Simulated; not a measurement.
# Lattice dynamics of Te2Mo monolayer (2H)

Task: relax Te2Mo monolayer (2H), then find its harmonic phonons.

Main program and level: unnamed code; DFT PBEsol, scalar-relativistic, plane waves, PAW.

### Step 1. The structure

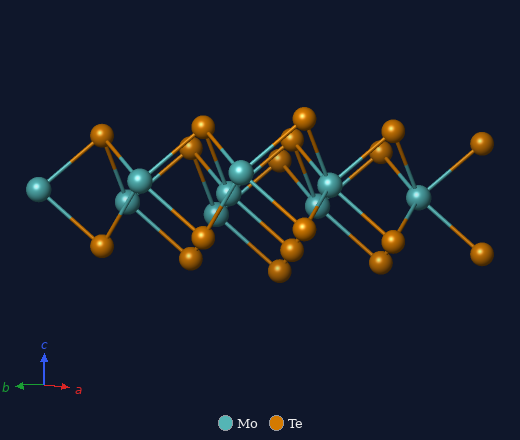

The cell as given, from a free direction (molybdenum teal, tellurium orange). 3×3×1 cells are drawn.

The cell holds 3 atoms: 1 Mo and 2 Te. Cell: a = 3.530 Å, b = 3.530 Å, c = 20.000 Å, α = 90.0°, β = 90.0°, γ = 120.0°. Vacuum lies along c.

### Step 2. Bringing the structure to rest

The cell and atoms are relaxed, since residual forces and stress would shift the frequencies.

The program solves this slab on a cell height of its own, 31.0 Å, in place of the one typed.

input.yaml reads:

```yaml
crystal:
  lattice:
    - [3.53, 0.0, 0.0]
    - [-1.765, 3.05707, 0.0]
    - [0.0, 0.0, 20.0]
  atoms:
    - { symbol: Mo, position: [0.333333, 0.666667, 0.5] }
    - { symbol: Te, position: [0.666667, 0.333333, 0.59] }
    - { symbol: Te, position: [0.666667, 0.333333, 0.41] }
  periodic: [true, true, false]
kpoints:
  mp_grid: { grid: [9, 9, 1] }
hamiltonian:
  xc: pbesol
scf:
  occupations: { method: gaussian, width: 0.02 }
output:
  forces: true
  stress: true
  eigenvalues: true
  write_density: true
  write_potential: true
  elf: true
  volumetric_format: npy
relax:
  adjacent_minimum: "off"
  f_tol: 0.005
  max_steps: 80
  cell: { stress_2d_tol: 0.02 }
```

On the command line:

```console
dft run input.yaml --threads 8 --pin off --max-ram 14336MiB --backend cpu --events-out ev --progress --plain --runs-dir out
```

Numbers of over 12 decimals in the logs are rounded to 6 here.

The program printed:

```text
Warning: crystal.periodic: the lattice vector that does not repeat stood 0.000° off the slab's normal, 20.000 Å along it as the deck builds it. The run solves the slab on a vector along the normal, 31.000 Å long, with every atom where it was (on the deck's vector they left 16.40 Å outside them, and the widest stretch free of ions among them is 1.80 Å). A fractional position that the run reports is one of the run's ce [...]
Warning: the atoms were moved onto the symmetric positions of the space group found under crystal.symmetry.tolerance 1.0e-5 (fractional; no operation is sought that the atoms, as they stand in a round, miss by more than twice it, and no atom is moved by as much as it), and the run uses the moved positions. Before a round's move an operation carried an atom to 4.71e-6 Å from where it should land, the largest such dist [...]
crystal.periodic: the lattice vector that does not repeat stood 0.000° off the slab's normal, 20.000 Å along it as the deck builds it. The run solves the slab on a vector along the normal, 31.000 Å long, with every atom where it was (on the deck's vector they left 16.40 Å outside them, and the widest stretch free of ions among them is 1.80 Å). A fractional position that the run reports is one of the run's cell, which [...]
Engine: dft, x86_64-unknown-linux-gnu
Pseudopotentials: kind: paw
Pseudopotential: Mo, paw, valence charge 14, recommended cutoff 420 eV (normal), Mo.paw
Pseudopotential: Te, paw, valence charge 16, recommended cutoff 420 eV (normal), Te.paw
Functional definition: PBEsol
  exchange = pbesol_x
  correlation = pbesol_c
Crystal: 3 atoms, lattice volume = 334.535 Å³
Basis set: ecut = 420 eV, 6481 PW (Γ), exchange–correlation on 48×48×432 points (8 copies of the dense FFT grid, shifted against one another)
Bands: 28, of which v1, the nominal top of the filled ones, is band 23 counted from 1 (22 counted from 0)
Symmetry: 12 space group operations
Space group: P-6m2 (ITA 187), of the structure as read, at distance tolerance 6.9e-5 Å
k-points: 12 of 81 (time reversal used)
Non-local potential: Mo, projectors of the file, l = 0: 3, l = 1: 2, l = 2: 2, l = 3: 1
Non-local potential: Te, projectors of the file, l = 0: 2, l = 1: 2, l = 2: 2, l = 3: 2
PAW form: soft (Blöchl's): semilocal exchange-correlation on the pseudo side does not see the compensation charge
PAW frozen core: Mo, regenerated for the run's functional, and the local potential with it (the file was generated under x = pbe(κ = 0.804, μ = 0.219515), c = pbe(β = 0.066725))
PAW frozen core: Te, regenerated for the run's functional, and the local potential with it (the file was generated under x = pbe(κ = 0.804, μ = 0.219515), c = pbe(β = 0.066725))
PAW one-centre angular grid: Mo, 590 points (default); XC on 64 Gauss nodes
PAW one-centre angular grid: Te, 590 points (default); XC on 64 Gauss nodes
Initial density: superposition of atomic densities (neutral atoms: chi_scale 0, normalization atom), corrected by the library's trained network
Initial wavefunctions: pseudopotential atomic-orbital guess
Functional: x = pbesol(κ = 0.804, μ = 0.123457), c = pbesol(β = 0.046)
SCF iter   1: F=—  HF=-18701.263316 eV  |F-HF|=—  |Δ(HF+E_count)|=         —  Δρ=2.68e-3  dr2=1.27e-2  ethr=1.77e-3  ⟨swp⟩=17.5  Hψ=2639  notcnv=0
preconditioner: auto → Resta (q_TF=auto, 1.960 Å⁻¹)  ε∞=2.4  [insulator: Δε(μ)=1.142 eV  Ē_g=7.286 eV  σ=0.020 eV  W_gap=1.00  n_scr=18 (ndim 8)  ℏωp=8.6 eV  f_vac=0.751  D(μ)=0.00/eV (n_scr^D=0)  ε∞_Penn≈2.4  vacuum switching on, ρ_ref=3.8e-3 e/Å³]
SCF iter   2: F=—  HF=-18701.264517 eV  |F-HF|=—  |Δ(HF+E_count)|=   1.20e-3  Δρ=1.48e-3  dr2=1.01e-2  ethr=2.76e-5  ⟨swp⟩=3.8  Hψ=897  notcnv=0  defer=12
SCF iter   3: F=—  HF=-18701.266470 eV  |F-HF|=—  |Δ(HF+E_count)|=   1.95e-3  Δρ=1.31e-3  dr2=1.42e-2  ethr=2.20e-5  ⟨swp⟩=3.6  Hψ=596  notcnv=0  defer=12
SCF iter   4: F=—  HF=-18701.265596 eV  |F-HF|=—  |Δ(HF+E_count)|=   8.74e-4  Δρ=1.89e-4  dr2=8.67e-5  ethr=2.20e-5  ⟨swp⟩=2.5  Hψ=452  notcnv=0  defer=12
SCF iter   5: F=—  HF=-18701.265775 eV  |F-HF|=—  |Δ(HF+E_count)|=   1.80e-4  Δρ=8.95e-5  dr2=4.24e-5  ethr=1.89e-7  ⟨swp⟩=4.1  Hψ=814  notcnv=0  defer=12
SCF iter   6: F=—  HF=-18701.265774 eV  |F-HF|=—  |Δ(HF+E_count)|=   1.83e-6  Δρ=1.76e-5  dr2=1.05e-6  ethr=9.23e-8  ⟨swp⟩=3.5  Hψ=671  notcnv=0  defer=12
SCF iter   7: F=—  HF=-18701.265774 eV  |F-HF|=—  |Δ(HF+E_count)|=   8.17e-7  Δρ=7.75e-6  dr2=2.06e-7  ethr=2.27e-9  ⟨swp⟩=3.9  Hψ=800  notcnv=0  defer=12
iter 8 did not close the SCF: its close was put off until two iterations running show no level that it waits for move by more than its bar (scf_convergence_deferred on its scf_iter line)
SCF iter   8: F=-18701.265775 eV  HF=-18701.265775 eV  |F-HF|=7.85e-9  |Δ(HF+E_count)|=   3.85e-7  Δρ=1.89e-6  dr2=1.41e-8  ethr=2.17e-10  ⟨swp⟩=25.3  Hψ=3525  notcnv=0
SCF iter   9: F=-18701.265775 eV  HF=-18701.265775 eV  |F-HF|=1.60e-10  |Δ(HF+E_count)|=   1.41e-8  Δρ=9.05e-7  dr2=2.43e-9  ethr=3.07e-11  ⟨swp⟩=10.7  Hψ=2420  notcnv=0
SCF 1 converged in 9 iterations: F = -18701.265775 eV  dr2 = 2.43e-9
  greatest PAW one-centre occupation: 0.999 electrons in one spin orbital (limit 2), on the Mo atom at site 0 (counted from 0), in its partial waves of l = 0
relax step   1: F+E_penalty+E_count = -18701.26577475 eV  Δ(F+E_penalty+E_count) = +0.000e0 eV  max|allowed force component| = 1.590e-1 eV/Å  Δτ_max = 0.0000 Å  P = -1.500 N/m  Ω = 334.535 Å³  fix = [c, alpha, beta]  reactions: c -0.000 N/m  (9 SCF iters, dr2 threshold 1.00e-7 eV, accepted)
Crystal: 3 atoms, lattice volume = 325.721 Å³
Basis set: ecut = 420 eV, 6361 PW (Γ), exchange–correlation on 48×48×432 points (8 copies of the dense FFT grid, shifted against one another)
Initial density: handed on by an earlier stage of this run
Initial wavefunctions: those handed on with the density
iter 1 solved again at ethr=4.69e-5 eV; its pass at ethr=3.10e-3 eV (dr2=2.16e-2 eV) is discarded
SCF iter   1: F=—  HF=-18701.269428 eV  |F-HF|=—  |Δ(HF+E_count)|=         —  Δρ=1.34e-3  dr2=2.18e-2  ethr=4.69e-5  ⟨swp⟩=2.9  Hψ=2559  notcnv=0
preconditioner: auto → Resta (q_TF=auto, 1.969 Å⁻¹)  ε∞=2.4  [insulator: Δε(μ)=1.184 eV  Ē_g=7.455 eV  σ=0.020 eV  W_gap=1.00  n_scr=18 (ndim 8)  ℏωp=8.7 eV  f_vac=0.750  D(μ)=0.00/eV (n_scr^D=0)  ε∞_Penn≈2.4  vacuum switching on, ρ_ref=4.0e-3 e/Å³]
SCF iter   2: F=—  HF=-18701.271806 eV  |F-HF|=—  |Δ(HF+E_count)|=   2.38e-3  Δρ=1.98e-3  dr2=4.27e-2  ethr=4.69e-5  ⟨swp⟩=4.2  Hψ=676  notcnv=0
SCF iter   3: F=—  HF=-18701.267288 eV  |F-HF|=—  |Δ(HF+E_count)|=   4.52e-3  Δρ=5.99e-4  dr2=2.65e-3  ethr=4.69e-5  ⟨swp⟩=3.2  Hψ=519  notcnv=0
SCF iter   4: F=—  HF=-18701.266857 eV  |F-HF|=—  |Δ(HF+E_count)|=   4.31e-4  Δρ=1.15e-4  dr2=1.13e-4  ethr=5.77e-6  ⟨swp⟩=2.6  Hψ=564  notcnv=0
SCF iter   5: F=—  HF=-18701.266930 eV  |F-HF|=—  |Δ(HF+E_count)|=   7.27e-5  Δρ=3.57e-5  dr2=2.29e-6  ethr=2.45e-7  ⟨swp⟩=2.8  Hψ=624  notcnv=0
SCF iter   6: F=—  HF=-18701.266930 eV  |F-HF|=—  |Δ(HF+E_count)|=   5.00e-7  Δρ=2.73e-5  dr2=2.94e-6  ethr=6.52e-10  ⟨swp⟩=21.7  Hψ=4146  notcnv=0
SCF iter   7: F=-18701.266929 eV  HF=-18701.266929 eV  |F-HF|=7.17e-8  |Δ(HF+E_count)|=   9.40e-7  Δρ=5.04e-6  dr2=8.88e-8  ethr=6.52e-10  ⟨swp⟩=12.4  Hψ=3050  notcnv=0
SCF 2 converged in 7 iterations: F = -18701.266929 eV  dr2 = 8.88e-8
relax step   2: F+E_penalty+E_count = -18701.26692917 eV  Δ(F+E_penalty+E_count) = -1.154e-3 eV  max|allowed force component| = 3.778e-1 eV/Å  Δτ_max = 0.0194 Å  P = +1.032 N/m  Ω = 325.721 Å³  energy of the carried Pulay correction = +3.722e-4 eV  fix = [c, alpha, beta]  reactions: c +0.000 N/m  (7 SCF iters, dr2 threshold 3.00e-7 eV, accepted)
Crystal: 3 atoms, lattice volume = 324.975 Å³
Basis set: ecut = 420 eV, 6337 PW (Γ), exchange–correlation on 48×48×432 points (8 copies of the dense FFT grid, shifted against one another)
iter 1 solved again at ethr=2.04e-5 eV; its pass at ethr=3.10e-3 eV (dr2=9.37e-3 eV) is discarded
SCF iter   1: F=—  HF=-18701.276867 eV  |F-HF|=—  |Δ(HF+E_count)|=         —  Δρ=1.27e-3  dr2=8.59e-3  ethr=2.04e-5  ⟨swp⟩=3.2  Hψ=2292  notcnv=0
preconditioner: auto → Resta (q_TF=auto, 1.970 Å⁻¹)  ε∞=2.4  [insulator: Δε(μ)=1.255 eV  Ē_g=7.388 eV  σ=0.020 eV  W_gap=1.00  n_scr=18 (ndim 8)  ℏωp=8.7 eV  f_vac=0.748  D(μ)=0.00/eV (n_scr^D=0)  ε∞_Penn≈2.4  vacuum switching on, ρ_ref=4.0e-3 e/Å³]
SCF iter   2: F=—  HF=-18701.277238 eV  |F-HF|=—  |Δ(HF+E_count)|=   3.71e-4  Δρ=1.23e-3  dr2=1.61e-2  ethr=1.87e-5  ⟨swp⟩=3.4  Hψ=613  notcnv=0
SCF iter   3: F=—  HF=-18701.275552 eV  |F-HF|=—  |Δ(HF+E_count)|=   1.69e-3  Δρ=4.46e-4  dr2=6.35e-4  ethr=1.87e-5  ⟨swp⟩=3.2  Hψ=577  notcnv=0
SCF iter   4: F=—  HF=-18701.275422 eV  |F-HF|=—  |Δ(HF+E_count)|=   1.30e-4  Δρ=1.18e-4  dr2=2.61e-5  ethr=1.38e-6  ⟨swp⟩=3.1  Hψ=533  notcnv=0
SCF iter   5: F=—  HF=-18701.275501 eV  |F-HF|=—  |Δ(HF+E_count)|=   7.94e-5  Δρ=2.70e-5  dr2=4.16e-6  ethr=5.68e-8  ⟨swp⟩=3.5  Hψ=658  notcnv=0
SCF iter   6: F=-18701.275501 eV  HF=-18701.275501 eV  |F-HF|=5.87e-8  |Δ(HF+E_count)|=   1.71e-8  Δρ=6.21e-6  dr2=2.35e-7  ethr=6.52e-10  ⟨swp⟩=16.5  Hψ=3768  notcnv=0
SCF 3 converged in 6 iterations: F = -18701.275501 eV  dr2 = 2.35e-7
relax step   3: F+E_penalty+E_count = -18701.27550147 eV  Δ(F+E_penalty+E_count) = -8.572e-3 eV  max|allowed force component| = 9.483e-2 eV/Å  Δτ_max = 0.0342 Å  P = +0.180 N/m  Ω = 324.975 Å³  energy of the carried Pulay correction = +4.042e-4 eV  fix = [c, alpha, beta]  reactions: c +0.000 N/m  (6 SCF iters, dr2 threshold 3.00e-7 eV, accepted)
[...]
relax step   4: F+E_penalty+E_count = -18701.27682606 eV  Δ(F+E_penalty+E_count) = -1.325e-3 eV  max|allowed force component| = 4.518e-3 eV/Å  Δτ_max = 0.0119 Å  P = -0.083 N/m  Ω = 327.603 Å³  energy of the carried Pulay correction = +2.919e-4 eV  fix = [c, alpha, beta]  reactions: c -0.000 N/m  (6 SCF iters, dr2 threshold 3.00e-7 eV, accepted)
[...]
relax step   5: F+E_penalty+E_count = -18701.27687896 eV  Δ(F+E_penalty+E_count) = -5.290e-5 eV  max|allowed force component| = 4.078e-4 eV/Å  Δτ_max = 0.0006 Å  P = +0.001 N/m  Ω = 327.162 Å³  energy of the carried Pulay correction = +3.107e-4 eV  fix = [c, alpha, beta]  reactions: c +0.000 N/m  (6 SCF iters, dr2 threshold 9.39e-9 eV, accepted)
Initial wavefunctions: pseudopotential atomic-orbital guess (no wavefunctions were taken with the density)
iter 1 solved again at ethr=2.37e-8 eV; its pass at ethr=3.10e-3 eV (dr2=1.09e-5 eV) is discarded
SCF iter   1: F=—  HF=-18701.276484 eV  |F-HF|=—  |Δ(HF+E_count)|=         —  Δρ=1.26e-5  dr2=7.31e-8  ethr=2.37e-8  ⟨swp⟩=7.3  Hψ=4352  notcnv=0
SCF iter   2: F=—  HF=-18701.276563 eV  |F-HF|=—  |Δ(HF+E_count)|=   7.96e-5  Δρ=6.24e-6  dr2=2.18e-8  ethr=1.59e-10  ⟨swp⟩=3.8  Hψ=868  notcnv=0
SCF iter   3: F=—  HF=-18701.276563 eV  |F-HF|=—  |Δ(HF+E_count)|=   2.32e-8  Δρ=2.74e-6  dr2=6.96e-8  ethr=4.74e-11  ⟨swp⟩=2.9  Hψ=697  notcnv=0
SCF iter   4: F=—  HF=-18701.276563 eV  |F-HF|=—  |Δ(HF+E_count)|=   7.05e-9  Δρ=1.02e-6  dr2=2.38e-9  ethr=4.74e-11  ⟨swp⟩=3.0  Hψ=537  notcnv=0
SCF iter   5: F=—  HF=-18701.276563 eV  |F-HF|=—  |Δ(HF+E_count)|=  3.13e-10  Δρ=1.67e-7  dr2=3.02e-11  ethr=5.18e-12  ⟨swp⟩=3.5  Hψ=593  notcnv=0
SCF iter   6: F=—  HF=-18701.276563 eV  |F-HF|=—  |Δ(HF+E_count)|=  8.00e-11  Δρ=2.96e-8  dr2=6.03e-12  ethr=1.00e-12  ⟨swp⟩=1.8  Hψ=453  notcnv=0
SCF iter   7: F=-18701.276563 eV  HF=-18701.276563 eV  |F-HF|=7.28e-12  |Δ(HF+E_count)|=    0.00e0  Δρ=9.76e-9  dr2=4.49e-13  ethr=1.00e-12  ⟨swp⟩=11.6  Hψ=2174  notcnv=0
SCF 6 converged in 7 iterations: F = -18701.276563 eV  dr2 = 4.49e-13
relax step   6: F+E_penalty+E_count = -18701.27656311 eV  Δ(F+E_penalty+E_count) = +3.159e-4 eV  max|allowed force component| = 4.642e-4 eV/Å  Δτ_max = 0.0000 Å  P = +0.002 N/m  Ω = 327.162 Å³  fix = [c, alpha, beta]  reactions: c +0.000 N/m  stress off target by 1.96e-3 N/m on what of the cell is left free  SCF on the basis re-selected at this cell (its energy is not comparable with the rows above)  (7 SCF iters)
basis re-selected at this cell: Δ(F+E_penalty+E_count) = +3.159e-4 eV, ΔP = +0.000 N/m vs the last step (what re-selecting the basis moved, of the pressure what is left beyond the Pulay correction that the steps carried, after the strain that the cell walked since its last selection, with what the two solves' SCF thresholds leave and, on support functions, any second-order correction that the steps lacked; it is no m [...]
SCF converged after 7 iterations
Free energy (F): -18701.276563 eV
Harris-Foulkes:  -18701.276563 eV  (|F-HF|=7.28e-12)
Internal energy: -18701.276563 eV  (E = F + TS)
E sigma→0 (E₀):  -18701.276563 eV
Fermi energy:    -4.324941 eV
--- Per-component energies (eV) ---
  E_band       = -1362.121755
  E_kinetic    = 805.816845
  E_local      = -110594.940326  (includes V_loc(G=0)·N_el)
  E_nonlocal   = -469.560523
  E_hartree    = 55120.932866
  E_xc         = -430.154655
  E_vxc        = -438.132955  (∫ρ·V_xc dr)
  E_paw        = -12314.379512  (= ΣΔE_a)
  E_vpaw       = -907.170141  (= ΣTr[D̂ρ^β])
  E_aug_tail   = -0.000308  (compensation charges beyond the density's cutoff)
  E_ewald      = 49180.050121
  E_core_change = 0.958930  (= ΣΔE_core)
  E_smearing   = -0.000000  (= −TS)
  E_closure    = 0.000000  (closes the sum)
  Σ components = -18701.276563   (vs F -18701.276563, Δ=0.00e0)
--- Forces (eV/Å), atoms counted from 1 ---
  atom   1  Mo     0.00000000     0.00000000    -0.00000000
  atom   2  Te     0.00000000    -0.00000000     0.00046423
  atom   3  Te     0.00000000    -0.00000000    -0.00046423
  max |Σ_I F_I| component: 2.78e-17 eV/Å
--- 2D stress c σ (N/m, compression-positive) ---
        0.001955      -0.000000       0.000000
       -0.000000       0.001955       0.000000
        0.000000       0.000000       0.000000
  P = ½ c Tr σ = 0.0020 N/m
--- Band table (eV; the first three rows and the last of 12) ---
  k-point 0: bands = [... 19 lower, -6.5580, -5.7535, -5.7535, -5.4938, -1.6538 (-1.6538°), -1.6538 (-1.6538°), -1.3569, -1.3569, ... 1 higher]
  k-point 1: bands = [... 19 lower, -6.4097, -5.9797, -5.6660, -5.5022, -2.3014, -2.2820, -1.7317 (-1.7317°), -1.5183, ... 1 higher]
  k-point 2: bands = [... 19 lower, -6.4678, -6.0108, -5.9743, -5.6877, -3.2907, -2.6776, -2.4605, -1.2865, ... 1 higher]
  k-point 11: bands = [... 19 lower, -7.9784, -7.8625, -6.7000, -4.9266, -3.7233, -3.0731, -2.2470, -0.6528, ... 1 higher]
  ° read free of the cell's end (the report's vacuum.weakly_bound_levels)
--- Relaxed structure (5 steps of the walk, 5 accepted, 1 SCFs on fresh bases) ---
  F+E_penalty+E_count = -18701.27656311 eV   max|allowed force component| = 4.642e-4 eV/Å   (the final SCF, on the basis selected at the relaxed cell)
  cell:  # Å, volume = 327.1621 Å³
    - [3.490883, 0, 0]
    - [-1.745442, 3.023194, 0]
    - [0, 0, 31.0]
  atoms:
    - { symbol: Mo, position: [0.333333, 0.666667, 0.322581] }
    - { symbol: Te, position: [0.666667, 0.333333, 0.380756] }
    - { symbol: Te, position: [0.666667, 0.333333, 0.264406] }
```

Wall time 19 s (8 threads of AMD EPYC 7R43, shared host); peak memory 0.9 GiB.

The steps of the relaxation:

```tsv
step	energy less that of the first step (eV)	largest force component (eV/Å)	volume (Å³)
1	0.0000	0.1590	334.54
2	-0.0012	0.3778	325.72
3	-0.0097	0.0948	324.98
4	-0.0111	0.0045	327.60
5	-0.0111	0.0004	327.16
6*	-0.0108	0.0005	327.16
```

Relaxation steps marked * repeat the geometry before them on a plane-wave basis chosen anew for their cell, so energy and pressure can jump there.

The run keeps the 12 symmetry operations that it works with, so distortions that break them were not tested.

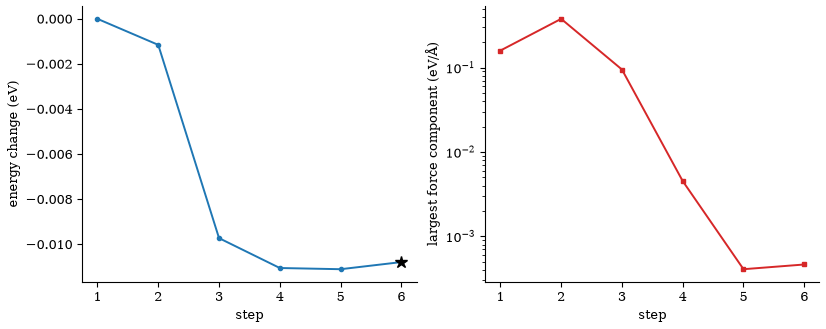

Energy and largest force along the relaxation. Stars mark steps on a basis chosen anew.

```tsv
cell as run	before	after	change
a (Å)	3.530	3.491	-1.1 %
b (Å)	3.530	3.491	-1.1 %
```

The relaxed structure:

```xyz
3
Lattice="3.4909 0.0000 0.0000 -1.7454 3.0232 0.0000 0.0000 0.0000 31.0000" Properties=species:S:1:pos:R:3
Mo    0.0000    2.0155   10.0000
Te    1.7454    1.0077   11.8034
Te    1.7454    1.0077    8.1966
```

This step gave:

| Quantity | Value |
| --- | --- |
| gap on the k-mesh | 1.203 eV |
| direct gap on mesh | 1.203 eV |
| area per atom | 3.518 Å² |

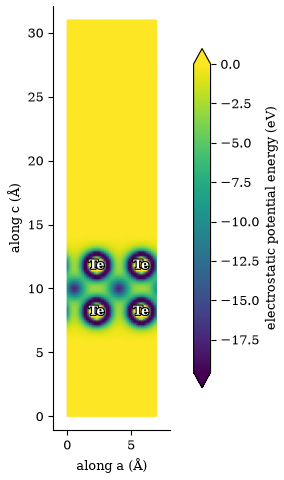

Electrostatic potential energy in the ac plane at fractional y = 0.333, with atoms of Te within 0.2 Å of it. With pseudopotentials it is smooth inside the atoms' cores, unlike the true potential.

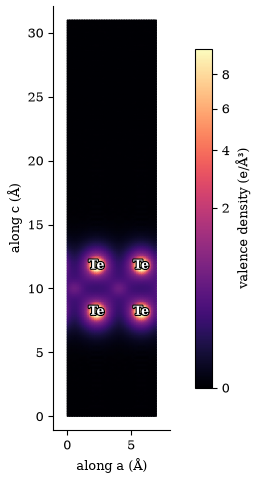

Valence density in the ac plane at fractional y = 0.333, with atoms of Te within 0.2 Å of it. It is the smooth field of the valence electrons, not physical close to the nuclei. The colour scale is stretched toward low values.

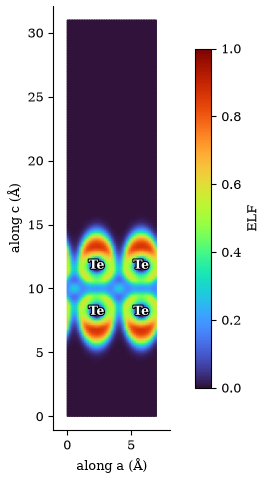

ELF in the ac plane at fractional y = 0.333, with atoms of Te within 0.2 Å of it. It is the smooth field of the valence electrons, not physical close to the nuclei.

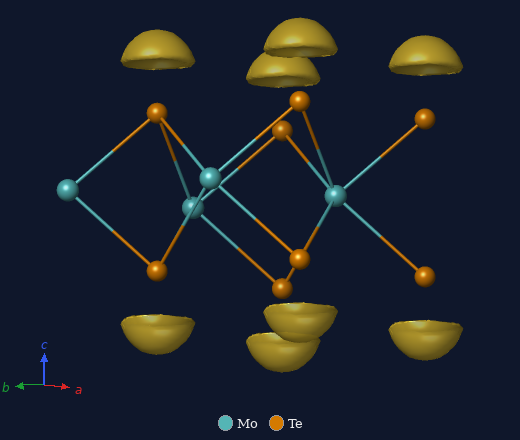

Surface of ELF = 0.79. 2×2×1 cells are drawn.

The relaxation ends with a largest force component of 4.6e-4 eV/Å.

(Part 1 of 3 ends here.)

[Logs are printed without paths, hosts, clocks, repeated set-up lines and the standing remarks that a program may print on its own settings, such as how far it seeks lower states.]

[Hosts, paths, dates, database ids (printed as entryN), source tags and the programs' standing remarks are cut or masked in the printed files.]
